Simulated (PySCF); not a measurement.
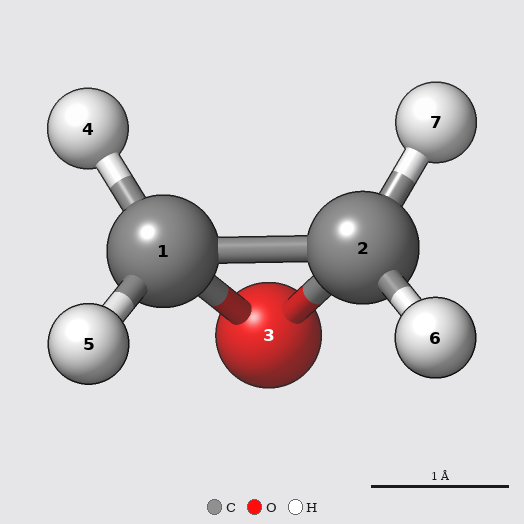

The view is orthographic, and the bar gives the scale. Computed geometry: PBE0-D3(BJ)/def2-SVP optimisation. No frequency run is at hand to confirm it as a minimum.

Give an XYZ file in the frame of the picture: x to the right, y up, z towards the viewer, origin at the mean of the atomic positions.

```xyz
7
C2H4O
C   -0.73   0.01   0.01
C    0.73   0.03   0.05
O    0.04  -0.61  -0.99
H   -1.28   0.91  -0.29
H   -1.28  -0.67   0.68
H    1.26  -0.63   0.75
H    1.27   0.95  -0.22
```

Run time: the PBE0-D3(BJ)/def2-SVP geometry optimisation behind this (7 atoms in its input) needed 14 s (wall time) on one thread (processor not recorded).
